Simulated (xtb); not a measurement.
# One shape, several levels: doublet CH4Cl2GaN+

Wanted: a comparison of 3 runs (GFN2-xTB, GFN0-xTB, GFN1-xTB) of doublet CH4Cl2GaN+. 

The results are computed with xtb 6.7.1.

17 further runs of the same task are left out: 17 set aside as unsound or not needed.

**1. The structure to begin with**

CH4Cl2GaN+ has 9 atoms, charge +1, and is taken as a doublet. SMILES of the parent species: `C[NH][Ga]([Cl])[Cl]`. Geometry: a GFN2-xTB relaxation, a rough one for these elements and not checked as a minimum. That shape belongs to the parent species and isn't relaxed for this state.

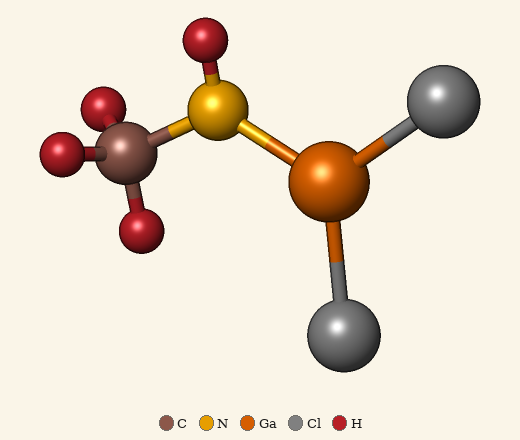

The structure, seen from a chosen angle (carbon brown, nitrogen amber, gallium orange, chlorine grey, hydrogen red).

**2. Energy and gradient at GFN2-xTB (run 1)**

Contents of xtb.inp:

```
$chrg 1
$spin 1
$end
```

Contents of mol.xyz:

```xyz
9

C     -0.30937000    -1.20685000     0.54703000
N      0.09078000     0.19884000     0.58405000
Ga     0.27658000     1.32404000    -0.86877000
Cl    -0.46318000     0.74659000    -2.72989000
Cl     1.05862000     3.22838000    -0.54482000
H     -1.03047000    -1.41139000     1.34445000
H      0.54134000    -1.88597000     0.66179000
H     -0.79084000    -1.41223000    -0.41132000
H      0.62653000     0.41859000     1.41748000
```

The run is started by

```
xtb mol.xyz --grad -I xtb.inp | tee run.log
```

The log of the run:

```text
* xtb version 6.7.1
[...]
          :  # basis functions                  42          :
[...]
          :  # electrons                        29          :
[...]
          :  Hamiltonian                  GFN2-xTB          :
[...]
          :  net charge                          1          :
          :  unpaired electrons                  1          :
[...]
   *** convergence criteria satisfied after 23 iterations ***
[...]
         ::                     SUMMARY                     ::
         :::::::::::::::::::::::::::::::::::::::::::::::::::::
         :: total energy             -17.019106386665 Eh    ::
         :: gradient norm              0.065691672744 Eh/a0 ::
         :: HOMO-LUMO gap              4.106978902471 eV    ::
         ::.................................................::
         :: SCC energy               -17.111104144570 Eh    ::
         :: -> isotropic ES            0.110544947433 Eh    ::
         :: -> anisotropic ES         -0.015305595328 Eh    ::
         :: -> anisotropic XC          0.001760483694 Eh    ::
         :: -> dispersion             -0.005544847888 Eh    ::
         :: repulsion energy           0.091997757905 Eh    ::
         :: add. restraining           0.000000000000 Eh    ::
         :: total charge               1.000000000000 e     ::
         :::::::::::::::::::::::::::::::::::::::::::::::::::::
[...]
        15        1.2002           -0.6165326             -16.7767 (HOMO)
        16                         -0.4656039             -12.6697 (LUMO)
[...]
     #   Z          covCN         q      C6AA      α(0)
     1   6 C        3.700    -0.066    21.932     6.697
     2   7 N        2.573    -0.095    23.130     7.143
     3  31 Ga       2.415     0.085   216.603    33.005
     4  17 Cl       0.793     0.153    94.602    14.879
     5  17 Cl       0.793     0.170    94.122    14.841
     6   1 H        0.924     0.183     1.192     1.707
     7   1 H        0.924     0.172     1.251     1.749
     8   1 H        0.924     0.144     1.431     1.871
     9   1 H        0.861     0.255     0.865     1.457
[...]
molecular dipole:
                 x           y           z       tot (Debye)
 q only:        0.179       0.295      -0.027
   full:        0.343       0.529      -0.082       1.618
molecular quadrupole (traceless):
[...]
          | TOTAL ENERGY              -17.019106386665 Eh   |
          | GRADIENT NORM               0.065691672744 Eh/α |
          | HOMO-LUMO GAP               4.106978902471 eV   |
           -------------------------------------------------
[...]
```

Standard error:

```text
normal termination of xtb
```

It took 0.029 s on 1 thread of Intel Xeon 6975P-C (Granite Rapids), shared host.

**3. Energy and gradient at GFN0-xTB (run 2)**

xtb.inp is that of step 2.

Contents of coord:

```
$coord
     -0.584624571175     -2.280615973505      1.033736881954  c
      0.171549337594      0.375753142621      1.103694543088  n
      0.522660451549      2.502072978050     -1.641737365291  ga
     -0.875283346404      1.410850627384     -5.158744450355  cl
      2.000501870051      6.100754026219     -1.029560587219  cl
     -1.947306079643     -2.667140555036      2.540642288253  h
      1.022984340305     -3.563966779260      1.250601852016  h
     -1.494471008399     -2.668727924980     -0.777282149581  h
      1.183970108862      0.791020458507      2.678648987135  h
$end
```

The run is started by

```
xtb --grad --gfn 0 --input xtb.inp -- coord > coord.out 2> xtb.err
```

The log of the run:

```text
* xtb version 6.7.1
[...]
          :  # basis functions                  46          :
[...]
          :  # electrons                        29          :
[...]
 Zeroth order Hamiltonian       ...        0 min,  0.001 sec ( 26.897%)
[...]
         ::                     SUMMARY                     ::
         :::::::::::::::::::::::::::::::::::::::::::::::::::::
         :: total energy             -15.389376570189 Eh    ::
         :: gradient norm              0.057795329123 Eh/a0 ::
         :: HOMO-LUMO gap              4.705816507731 eV    ::
         ::.................................................::
         :: H0 energy                -16.730086079052 Eh    ::
         :: repulsion energy           0.097328669797 Eh    ::
         :: electrostat energy         1.258610943316 Eh    ::
         :: -> Gsolv                   0.000000000000 Eh    ::
         ::    -> Gsasa                0.000000000000 Eh    ::
         ::    -> Gshift               0.000000000000 Eh    ::
         :: dispersion energy         -0.002377175204 Eh    ::
         :: short-range corr.         -0.012852929047 Eh    ::
         :: add. restraining           0.000000000000 Eh    ::
         :: total charge               1.000000000000 e     ::
         :::::::::::::::::::::::::::::::::::::::::::::::::::::
[...]
        15        1.0000           -0.4270129             -11.6196 (HOMO)
        16                         -0.2540774              -6.9138 (LUMO)
[...]
     #   Z          covCN         q      C6AA      α(0)
     1   6 c        3.700    -0.023    23.640     7.034
     2   7 n        2.573    -0.775    40.553     9.533
     3  31 ga       2.415     0.976   227.762    33.049
     4  17 cl       0.793    -0.091    99.913    15.279
     5  17 cl       0.793    -0.077    99.488    15.246
     6   1 h        0.924     0.209     1.053     1.604
     7   1 h        0.924     0.187     1.165     1.688
     8   1 h        0.924     0.182     1.192     1.708
     9   1 h        0.861     0.411     0.460     1.063
[...]
          | TOTAL ENERGY              -15.389376570189 Eh   |
          | GRADIENT NORM               0.057795329123 Eh/α |
          | HOMO-LUMO GAP               4.705816507731 eV   |
           -------------------------------------------------
[...]
```

Standard error:

```text
normal termination of xtb
```

Run time: 0.029 s. Hardware: 1 thread of Intel Xeon 6975P-C (Granite Rapids), shared host.

**4. Energy and gradient at GFN1-xTB (run 3)**

Contents of detailed.inp:

```
$chrg 1
$spin 1
$end
```

Contents of mol.xyz:

```xyz
9
CH4Cl2GaN
C     -0.309370    -1.206850     0.547030
N      0.090780     0.198840     0.584050
Ga     0.276580     1.324040    -0.868770
Cl    -0.463180     0.746590    -2.729890
Cl     1.058620     3.228380    -0.544820
H     -1.030470    -1.411390     1.344450
H      0.541340    -1.885970     0.661790
H     -0.790840    -1.412230    -0.411320
H      0.626530     0.418590     1.417480
```

The run is started by

```
xtb mol.xyz --gfn 1 --input detailed.inp --json --grad > run.log
```

The log of the run:

```text
* xtb version 6.7.1
[...]
          :  # basis functions                  46          :
[...]
          :  # electrons                        29          :
[...]
          :  Hamiltonian                  GFN1-xTB          :
[...]
          :  net charge                          1          :
          :  unpaired electrons                  1          :
[...]
   *** convergence criteria satisfied after 20 iterations ***
[...]
         ::                     SUMMARY                     ::
         :::::::::::::::::::::::::::::::::::::::::::::::::::::
         :: total energy             -16.904901212085 Eh    ::
         :: gradient norm              0.056032172720 Eh/a0 ::
         :: HOMO-LUMO gap              5.786531712882 eV    ::
         ::.................................................::
         :: SCC energy               -17.007139760777 Eh    ::
         :: -> electrostatic           0.102355276507 Eh    ::
         :: repulsion energy           0.105606882341 Eh    ::
         :: dispersion energy         -0.003368333649 Eh    ::
         :: halogen bond corr.         0.000000000000 Eh    ::
         :: add. restraining           0.000000000000 Eh    ::
         :: total charge               1.000000000000 e     ::
         :::::::::::::::::::::::::::::::::::::::::::::::::::::
[...]
        15        1.0604           -0.6197544             -16.8644 (HOMO)
        16                         -0.4071033             -11.0778 (LUMO)
[...]
     #   Z sym  total        # sym  WBO       # sym  WBO       # sym  WBO
 ---------------------------------------------------------------------------
     1   6 C    3.939 --     2 N    1.074     8 H    0.975     7 H    0.917
                             6 H    0.906
     2   7 N    2.954 --     1 C    1.074     9 H    0.914     3 Ga   0.676
                             5 Cl   0.113
     3  31 Ga   3.434 --     5 Cl   1.345     4 Cl   1.342     2 N    0.676
     4  17 Cl   1.567 --     3 Ga   1.342     5 Cl   0.108
     5  17 Cl   1.591 --     3 Ga   1.345     2 N    0.113     4 Cl   0.108
     6   1 H    0.973 --     1 C    0.906
     7   1 H    0.983 --     1 C    0.917
     8   1 H    1.002 --     1 C    0.975
     9   1 H    0.941 --     2 N    0.914
 ---------------------------------------------------------------------------
[...]
          | TOTAL ENERGY              -16.904901212085 Eh   |
          | GRADIENT NORM               0.056032172720 Eh/α |
          | HOMO-LUMO GAP               5.786531712882 eV   |
           -------------------------------------------------
[...]
```

Standard error:

```text
normal termination of xtb
```

It took 0.029 s on 1 thread of Intel Xeon 6975P-C (Granite Rapids), shared host.

**5. All runs side by side**

```
run     level  energy (Eh)  HOMO energy (eV)  LUMO energy (eV)  dispersion energy (kJ/mol)  wall time
  1  GFN2-xTB   -17.019106            -16.78            -12.67                      -14.56    0.029 s
  2  GFN0-xTB   -15.389377            -11.62             -6.91                       -6.24    0.029 s
  3  GFN1-xTB   -16.904901            -16.86            -11.08                       -8.84    0.029 s
```

**6. Summary of results**

| quantity | value |
| --- | --- |
| run 3: total energy | -16.90490 Eh |
| run 3: HOMO energy (partly filled) | -16.86 eV |
| run 3: LUMO energy | -11.08 eV |
| run 3: dispersion energy | -8.84 kJ/mol |
| run 3: largest force on an atom | 2.137 eV/Å |

In words: Force-field and semi-empirical energies have zeros of their own, so their totals don't compare. All runs together took 0.087 s, the longest 0.029 s.
